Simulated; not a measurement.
**Single-point calculation of AlO2**

AlO2 (P6/mmm, 3 atoms in the cell), computed with DFT PBE, scalar-relativistic, plane waves, PAW, spin-polarised.

The structure was made by swapping elements on the sites of another compound; it need not be a known phase. It belongs to a series of runs on one base structure; here: TbCd2 type (P6/mmm, No. 191). Figures and captions count atoms from 1; the log counts them from 0 in places.

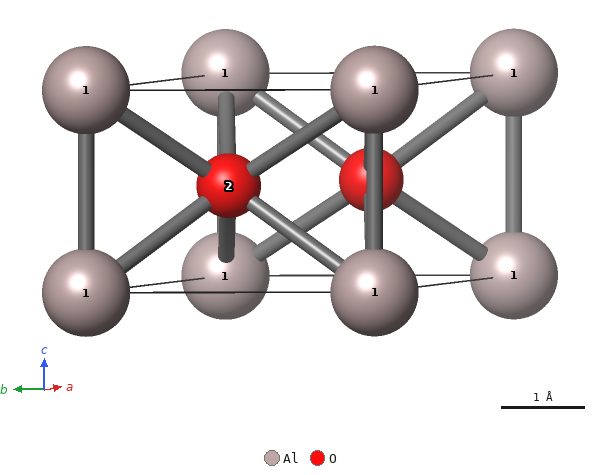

*The structure (ball-and-stick view of the cell of the calculation, seen at an oblique angle; atoms are numbered from 1 in the order of the input).*

**Results in brief**

```csv
quantity,value
outcome,converged
space group (tolerance 0.01 Å),P6/mmm (191)
electrons treated,15
free energy,−1667.6183 eV
Fermi energy,9.923 eV
gap on the k-point mesh,none (metallic)
net moment of the cell,0.00 μB
integrated absolute moment,0.00 μB
pressure,8.35 GPa
largest force (length of the vector),under 0.001 eV/Å
hardware,"1 thread of Intel Xeon (Granite Rapids), 192 GiB of memory available, shared host"
wall time,1.8 s
peak memory,0.31 GiB
```

**Notes**

Warnings of the run: some starting moments were not kept.

**The input**
```yaml
crystal:
  lattice:
    - [3.4960568657, 0.0, 0.0]
    - [-1.7480284329, 3.0276740588, 0.0]
    - [0.0, 0.0, 2.4590012418]
  atoms:
    - { symbol: Al, position: [0.0, 0.0, 0.0] }
    - { symbol: O, position: [0.3333333333, 0.6666666667, 0.5], spin: 1.0 }
    - { symbol: O, position: [0.6666666667, 0.3333333333, 0.5], spin: 1.0 }
basis:
  ecutwfc: 420
kpoints:
  mp_grid: { grid: [6, 6, 8] }
hamiltonian:
  xc: pbe
scf:
  occupations: { method: gaussian, width: 0.1 }
  lower_state_search: "off"
output:
  forces: true
  stress: true
  eigenvalues: true
  populations: true
magnetization:
  spin_polarized: true
```

Launched with:
```bash
dft run input.yaml --threads 1 --pin off --max-ram 2560MiB --backend cpu --events-out ev --progress --plain --runs-dir out
```

**The program's output**
```
Engine: dft, x86_64-unknown-linux-gnu
Pseudopotentials: kind: paw
Pseudopotential: Al, paw, valence charge 3, recommended cutoff 420 eV (normal), Al.paw
Pseudopotential: O, paw, valence charge 6, recommended cutoff 420 eV (normal), O.paw
Functional definition: PBE
  parameter kappa = 0.804
  parameter beta = 0.06672455060314922
  exchange = pbe_x(kappa = kappa, mu = beta*pi^2/3)
  correlation = pbe_c(beta = beta)
Crystal: 3 atoms, lattice volume = 26.028 Å³
Basis set: ecut = 420 eV, 495 PW (Γ), exchange–correlation on 48×48×36 points (8 copies of the dense FFT grid, shifted against one another)
Bands: 13, of which v1, the nominal top of the filled ones, is band 8 counted from 1 (7 counted from 0)
Symmetry: 24 space group operations
Space group: P6/mmm (ITA 191), of the structure as read, at distance tolerance 3.0e-5 Å
Magnetic group: BNS 191.233 (UNI 1463), of the structure as read, at distance tolerance 3.0e-5 Å
k-points: 35 of 288
Non-local potential: Al, projectors of the file, l = 0: 2, l = 1: 2, l = 2: 1
Non-local potential: O, projectors of the file, l = 0: 2, l = 1: 2, l = 2: 1
PAW form: soft (Blöchl's): semilocal exchange-correlation on the pseudo side does not see the compensation charge
PAW one-centre angular grid: Al, 110 points (default); XC on 64 Gauss nodes
PAW one-centre angular grid: O, 110 points (default); XC on 64 Gauss nodes
Initial density: superposition of atomic densities (chi_scale 0.1, normalization cell, long waves kept (reshape's long-wave potential 0.00 eV rms))
Starting moments: Σ|m| = 2 μB on 2 of 3 sites
Initial wavefunctions: pseudopotential atomic-orbital guess
Functional: x = pbe(κ = 0.804, μ = 0.2195149727645171), c = pbe(β = 0.06672455060314922)
SCF iter   1: F=—  HF=-1667.829209 eV  |F-HF|=—  |Δ(HF+E_count)|=         —  Δρ=7.57e-2 (↑2.92e-2 ↓7.57e-2)  dr2=2.19e0  dr2_m=3.24e-1  M=0.869 μB ∫|m|=1.063 μB  β_m=0.30  ethr=3.10e-3  ⟨swp⟩=5.2  Hψ=4880  notcnv=0
preconditioner: auto → none  [metal: Δε(μ)=0.037 eV  Ē_g=16.215 eV  σ=0.100 eV  W_gap=0.21  n_scr=6 (ndim 8)  ℏωp=28.2 eV  f_vac=0.000  D(μ)=1.13/eV (n_scr^D=8)  sad-step TF]
SCF iter   2: F=—  HF=-1667.573071 eV  |F-HF|=—  |Δ(HF+E_count)|=   2.56e-1  Δρ=5.29e-2 (↑2.73e-2 ↓5.29e-2)  dr2=7.49e-1  dr2_m=2.61e-1  M=0.712 μB ∫|m|=0.914 μB  β_m=0.30  ethr=3.10e-3  ⟨swp⟩=2.1  Hψ=1789  notcnv=0  defer=70
SCF iter   3: F=—  HF=-1667.470641 eV  |F-HF|=—  |Δ(HF+E_count)|=   1.02e-1  Δρ=3.54e-2 (↑3.54e-2 ↓2.81e-2)  dr2=8.18e-2  dr2_m=2.06e-1  M=0.596 μB ∫|m|=0.783 μB  β_m=0.30  ethr=3.10e-3  ⟨swp⟩=2.8  Hψ=1548  notcnv=0  defer=70
SCF iter   4: F=—  HF=-1667.490543 eV  |F-HF|=—  |Δ(HF+E_count)|=   1.99e-2  Δρ=2.58e-2 (↑2.29e-2 ↓2.58e-2)  dr2=6.61e-3  dr2_m=1.40e-1  M=0.525 μB ∫|m|=0.703 μB  β_m=0.30  ethr=5.45e-4  ⟨swp⟩=3.0  Hψ=2135  notcnv=0  defer=66
SCF iter   5: F=—  HF=-1667.520701 eV  |F-HF|=—  |Δ(HF+E_count)|=   3.02e-2  Δρ=2.11e-2 (↑2.10e-2 ↓2.11e-2)  dr2=3.21e-4  dr2_m=1.06e-1  M=0.458 μB ∫|m|=0.621 μB  β_m=0.30  ethr=4.41e-5  ⟨swp⟩=1.7  Hψ=1140  notcnv=0  defer=66
SCF iter   6: F=—  HF=-1667.543604 eV  |F-HF|=—  |Δ(HF+E_count)|=   2.29e-2  Δρ=1.91e-2 (↑1.89e-2 ↓1.91e-2)  dr2=4.28e-4  dr2_m=8.57e-2  M=0.387 μB ∫|m|=0.540 μB  β_m=0.30  ethr=2.14e-6  ⟨swp⟩=2.0  Hψ=1360  notcnv=0  defer=66
SCF iter   7: F=—  HF=-1667.561528 eV  |F-HF|=—  |Δ(HF+E_count)|=   1.79e-2  Δρ=1.73e-2 (↑1.69e-2 ↓1.73e-2)  dr2=8.46e-5  dr2_m=6.96e-2  M=0.324 μB ∫|m|=0.467 μB  β_m=0.30  ethr=2.14e-6  ⟨swp⟩=2.0  Hψ=1379  notcnv=0  defer=66
SCF iter   8: F=—  HF=-1667.575898 eV  |F-HF|=—  |Δ(HF+E_count)|=   1.44e-2  Δρ=1.52e-2 (↑1.51e-2 ↓1.52e-2)  dr2=4.42e-5  dr2_m=5.49e-2  M=0.274 μB ∫|m|=0.405 μB  β_m=0.30  ethr=5.64e-7  ⟨swp⟩=2.0  Hψ=1386  notcnv=0  defer=66
SCF iter   9: F=—  HF=-1667.587049 eV  |F-HF|=—  |Δ(HF+E_count)|=   1.12e-2  Δρ=1.34e-2 (↑1.34e-2 ↓1.32e-2)  dr2=1.83e-4  dr2_m=4.20e-2  M=0.235 μB ∫|m|=0.353 μB  β_m=0.30  ethr=2.95e-7  ⟨swp⟩=2.1  Hψ=1421  notcnv=0  defer=66
Mixer restart at iter 9: flushing history
spin-set hold released at iteration 9 (site moments contracting): the magnetisation degrees of freedom join the quasi-Newton model from the next iteration; the mixer history was flushed
SCF iter  10: F=—  HF=-1667.595246 eV  |F-HF|=—  |Δ(HF+E_count)|=   8.20e-3  Δρ=1.14e-2 (↑1.14e-2 ↓1.12e-2)  dr2=1.51e-4  dr2_m=3.05e-2  M=0.208 μB ∫|m|=0.313 μB  β_m=0.37  ethr=2.95e-7  ⟨swp⟩=2.0  Hψ=1402  notcnv=0  defer=66
SCF iter  11: F=—  HF=-1667.613195 eV  |F-HF|=—  |Δ(HF+E_count)|=   1.79e-2  Δρ=5.03e-3 (↑4.92e-3 ↓5.03e-3)  dr2=1.49e-4  dr2_m=5.78e-3  M=0.120 μB ∫|m|=0.176 μB  β_m=0.64  ethr=2.95e-7  ⟨swp⟩=3.1  Hψ=1797  notcnv=0  defer=66
SCF iter  12: F=—  HF=-1667.617834 eV  |F-HF|=—  |Δ(HF+E_count)|=   4.64e-3  Δρ=1.92e-3 (↑7.30e-4 ↓1.92e-3)  dr2=1.72e-4  dr2_m=3.18e-4  M=0.045 μB ∫|m|=0.063 μB  β_m=0.82  ethr=2.95e-7  ⟨swp⟩=3.0  Hψ=1784  notcnv=0  defer=65
SCF iter  13: F=—  HF=-1667.618315 eV  |F-HF|=—  |Δ(HF+E_count)|=   4.81e-4  Δρ=4.32e-4 (↑4.32e-4 ↓1.48e-4)  dr2=9.52e-6  dr2_m=1.95e-5  M=0.013 μB ∫|m|=0.017 μB  β_m=0.89  ethr=2.95e-7  ⟨swp⟩=2.2  Hψ=1602  notcnv=0  defer=65
SCF iter  14: F=—  HF=-1667.618311 eV  |F-HF|=—  |Δ(HF+E_count)|=   4.47e-6  Δρ=3.37e-4 (↑1.41e-4 ↓3.37e-4)  dr2=2.65e-5  dr2_m=8.64e-6  M=0.009 μB ∫|m|=0.012 μB  β_m=0.89  ethr=6.35e-8  ⟨swp⟩=2.0  Hψ=1448  notcnv=0  defer=65
SCF iter  15: F=—  HF=-1667.618310 eV  |F-HF|=—  |Δ(HF+E_count)|=   3.90e-7  Δρ=1.54e-4 (↑1.54e-4 ↓1.52e-4)  dr2=1.02e-6  dr2_m=5.32e-6  M=0.007 μB ∫|m|=0.009 μB  β_m=0.81  ethr=6.35e-8  ⟨swp⟩=2.1  Hψ=1354  notcnv=0  defer=65
SCF iter  16: F=—  HF=-1667.618319 eV  |F-HF|=—  |Δ(HF+E_count)|=   8.79e-6  Δρ=5.43e-5 (↑4.59e-5 ↓5.43e-5)  dr2=9.08e-9  dr2_m=5.95e-7  M=0.002 μB ∫|m|=0.003 μB  β_m=0.91  ethr=6.67e-10  ⟨swp⟩=7.2  Hψ=4955  notcnv=0
iter 17 did not close the SCF: its close was put off for a magnetic moment that had not settled (scf_convergence_deferred on its scf_iter line)
SCF iter  17: F=-1667.618320 eV  HF=-1667.618320 eV  |F-HF|=4.88e-9  |Δ(HF+E_count)|=   1.05e-6  Δρ=4.19e-6 (↑3.49e-6 ↓4.19e-6)  dr2=1.06e-9  dr2_m=3.30e-9  M=0.000 μB ∫|m|=0.000 μB  β_m=0.94  ethr=6.05e-11  ⟨swp⟩=5.0  Hψ=4101  notcnv=0
iter 18 did not close the SCF: its close was put off for a magnetic moment that had not settled (scf_convergence_deferred on its scf_iter line)
SCF iter  18: F=-1667.618320 eV  HF=-1667.618320 eV  |F-HF|=4.44e-10  |Δ(HF+E_count)|=   5.65e-9  Δρ=1.61e-6 (↑1.61e-6 ↓1.51e-6)  dr2=2.31e-11  dr2_m=5.62e-10  M=-0.000 μB ∫|m|=0.000 μB  β_m=0.97  ethr=7.04e-12  ⟨swp⟩=1.0  Hψ=2575  notcnv=0
SCF iter  19: F=-1667.618320 eV  HF=-1667.618320 eV  |F-HF|=7.50e-12  |Δ(HF+E_count)|=   1.42e-9  Δρ=2.27e-7 (↑2.27e-7 ↓1.87e-7)  dr2=4.38e-13  dr2_m=1.00e-11  M=-0.000 μB ∫|m|=0.000 μB  ethr=1.00e-12  ⟨swp⟩=1.0  Hψ=2597  notcnv=0
WARN: the starting moments were not kept: the SCF closed with an absolute magnetisation of 1.4e-5 μB, where they sum to 2 μB in size (2 sites). That is at most 0.1 of that sum. Measured as dr2_m measures the in/out step, that magnetisation stands 1.3e-10 eV from none, at or under the dr2_threshold of 1.0e-7 eV: it is no larger than a step whose dr2_m would equal this threshold. The system may hold no moment; this SCF shows only that its start led to no more than that. To try another start: raise the starting moments (crystal.atoms[].spin, magnetization.per_species, magnetization.initial_magnetization, or on a non-collinear deck that types none of these the spinor_matrix: blocks that start its atoms; where the total moment is fixed, keep their sum and leave initial_magnetization as it is; typed ones take the place of any that the run laid by itself, positive ones on a crystal's lanthanoids without a Hubbard term where scf.initial_density.shell_occupations: [] is typed) or, if the notice of its spin-set hold's release reads "site moments contracting" or "site moments show no strong build", lengthen the hold (scf.mixing.spin_hold: { on: { confirm: 4 } }). Each may lead to a state that holds a moment. A second SCF, from the converged charge density, with the starting moments and any scf.initial_density.shell_occupations laid on it anew, would have followed, and was not run: the deck does not ask for one (magnetization.retry_lost_moments is false, the default). To let it run, set magnetization.retry_lost_moments: true and run the deck again, where that key's refused combinations let it; where memory then withholds it, that run's warning says so.
SCF 1 converged in 19 iterations: F = -1667.618320 eV  dr2 = 4.38e-13
  greatest PAW one-centre occupation: 0.893 electrons in one spin orbital (limit 2), on the O atom at site 2 (counted from 0), in its partial waves of l = 0
```

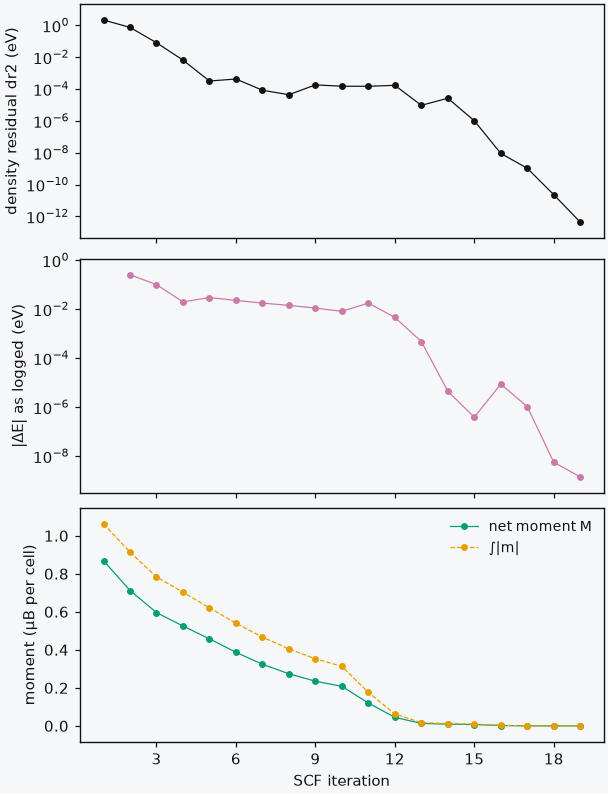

*Convergence of the self-consistent field: density residual dr2, size of the energy change and magnetic moment against the SCF iteration.*

The residual falls unevenly and jumps up by a factor of two or more 2 times on the way down. The net moment goes from 0.9 to 0.0 μB per cell, and ∫|m| falls to zero.

```
SCF converged after 19 iterations
Magnetization: -0.0000 μB (7.5000 up, 7.5000 down)
Absolute magnetization: 0.0000 μB (∫|ρ↑−ρ↓|, with the PAW one-centre terms)
Spin contamination: 0.0000 ħ² per cell (⟨S²⟩ above its minimum at these occupations)
Per-site moments (μB) at R_I (Å): [(9.945373029775971e-7, 0.9749155976889301), (-5.831149885178339e-6, 0.8326103661660401), (-5.831149885107174e-6, 0.8326103661660401)]
Free energy (F): -1667.618320 eV
Harris-Foulkes:  -1667.618320 eV  (|F-HF|=7.50e-12)
Internal energy: -1667.612331 eV  (E = F + TS)
E sigma→0 (E₀):  -1667.615326 eV
Entropy (-TS):   -0.005989 eV (-1.996 meV/atom)
Fermi energy:    9.923323 eV
--- Per-component energies (eV) ---
  E_band       = 28.252103
  E_kinetic    = 373.288309
  E_local      = -634.902236  (includes V_loc(G=0)·N_el)
  E_nonlocal   = 104.828279
  E_hartree    = 237.539202
  E_xc         = -187.713216
  E_vxc        = -218.093720  (∫ρ·V_xc dr)
  E_paw        = -780.593564  (= ΣΔE_a)
  E_vpaw       = -71.951575  (= ΣTr[D̂ρ^β])
  E_aug_tail   = 0.004645  (compensation charges beyond the density's cutoff)
  E_ewald      = -780.063750
  E_smearing   = -0.005989  (= −TS)
  E_closure    = -0.000000  (closes the sum)
  Σ components = -1667.618320   (vs F -1667.618320, Δ=0.00e0)
--- Forces (eV/Å), atoms counted from 1 ---
  atom   1  Al     0.00000000     0.00000000     0.00000000
  atom   2  O     -0.00000000    -0.00000000     0.00000000
  atom   3  O      0.00000000     0.00000000     0.00000000
  max |Σ_I F_I| component: 3.70e-17 eV/Å
--- Stress (GPa, compression-positive) ---
       -6.230762       0.000000       0.000000
        0.000000      -6.230762       0.000000
        0.000000       0.000000      37.525786
  P = ⅓ Tr σ = 8.3548 GPa (83.548 kbar)
--- Band table (eV; the first three rows and the last of 70) ---
  k-point 0 ↑: bands = ["-11.7572", "-6.0305", "3.7240", "3.7240", "6.9961", "6.9961", "7.6219", "7.6497", "10.1983", "18.5143", "19.2879", "19.2879", "26.1271"]
  k-point 1 ↑: bands = ["-11.5679", "-5.9158", "3.8762", "3.8762", "5.9521", "7.1614", "7.1614", "8.5833", "9.7158", "18.9149", "19.2717", "19.2717", "25.1575"]
  k-point 2 ↑: bands = ["-11.0657", "-5.6221", "3.6914", "4.2675", "4.2675", "7.5952", "7.5952", "8.6132", "9.5607", "18.6696", "19.1983", "19.1983", "23.1530"]
  k-point 34 ↓: bands = ["-8.0339", "-8.0339", "1.9668", "3.9677", "3.9677", "7.2324", "7.2324", "11.1103", "11.1868", "13.1863", "18.7741", "18.7741", "24.4274"]
--- Löwdin populations: 3 sites ---
  site symbol       q [e]    m [muB]
     0     Al      1.8998     0.0000
     1      O      6.4829    -0.0000
     2      O      6.4829    -0.0000
  spilling = 0.008961 (of n_electrons = 15.000000)
```

**File populations.tsv**
```
# site	symbol	l	j	q_up	q_dn
# orbitals = lowdin
# n_electrons = 15.000000
# spilling = 0.008961
0	Al	0_3S	-	0.289213	0.289212
0	Al	1_3P	-	0.660679	0.660678
1	O	0_2S	-	0.926668	0.926668
1	O	1_2P	-	2.314778	2.314785
2	O	0_2S	-	0.926668	0.926668
2	O	1_2P	-	2.314778	2.314785
```
